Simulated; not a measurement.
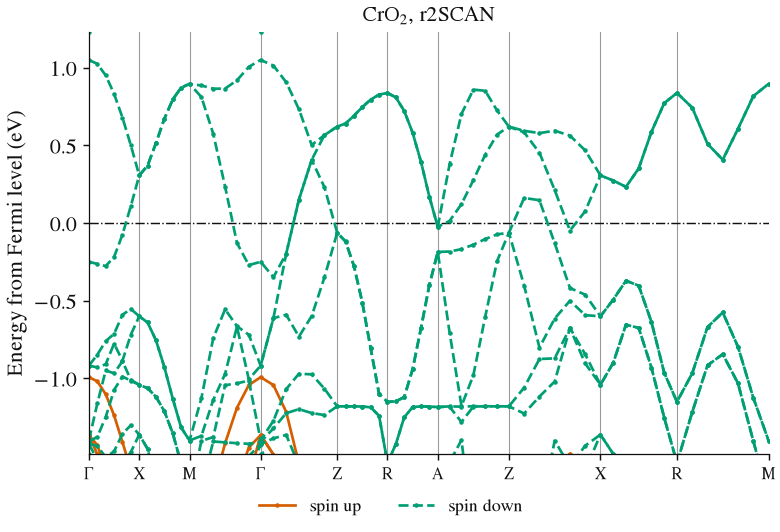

Band structure. Energies are counted from the Fermi level. The path runs straight from each named point to the next. The path has few k points, so lines between them are rough.

Which Bravais lattice do the labels of the path belong to?

A primitive tetragonal lattice: the path Γ–X–M–Γ–Z–R–A–Z–X–R–M runs through the special points of its Brillouin zone.

Structure: CrO$_{2}$, space group P4_2/mnm (No. 136), 6 atoms in the cell, a structure borrowed from another compound; a = 4.50 Å, b = 4.50 Å, c = 2.96 Å, α = 90.00°, β = 90.00°, γ = 90.00°.

DFT with r2SCAN, PAW plane waves, spin-polarised, 5×5×8 k mesh.

What kind of electronic state is this?

A half-metal: spin-down bands cross the Fermi level, while the spin-up bands leave a gap of 2.61 eV along the path around it. The cell's moment is 4.0 μB, a whole number as a half-metal requires.

Which levels at Γ lie nearest to the Fermi level?

At Γ the nearest levels lie 0.25 eV below and 1.05 eV above the Fermi level.

The structure was built from a prototype or by substitution, so it need not be a known phase. Some starting moments didn't survive the run. The cell is at −13 GPa in this functional.

The run behind this (6 atoms in its input) took 3.5 min (wall time) on one thread (processor not recorded). The program was a development build.
